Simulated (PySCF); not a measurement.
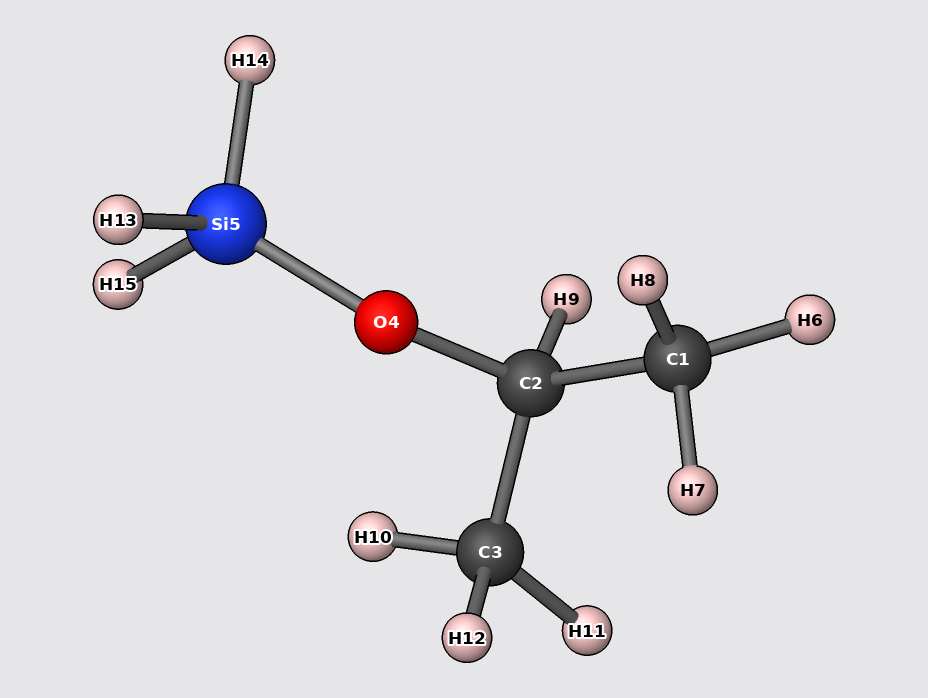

The questions are on isotropic NMR shieldings of the C atoms. Geometry: a frame of a GFN2-xTB molecular-dynamics simulation, not a minimum. Level of theory: GIAO PBE0/pcSseg-1 NMR shielding, non-relativistic, gas phase (PySCF 2.14.0).

Give the isotropic NMR shieldings of the C atoms atom by atom.

| atom | σ (ppm) |
| --- | --- |
| C1 | 139.7 |
| C2 | 112.6 |
| C3 | 144.4 |

The PBE0/pcSseg-1 NMR shielding run behind this (15 atoms in its input) needed 30 s of wall time on one thread (processor not recorded).
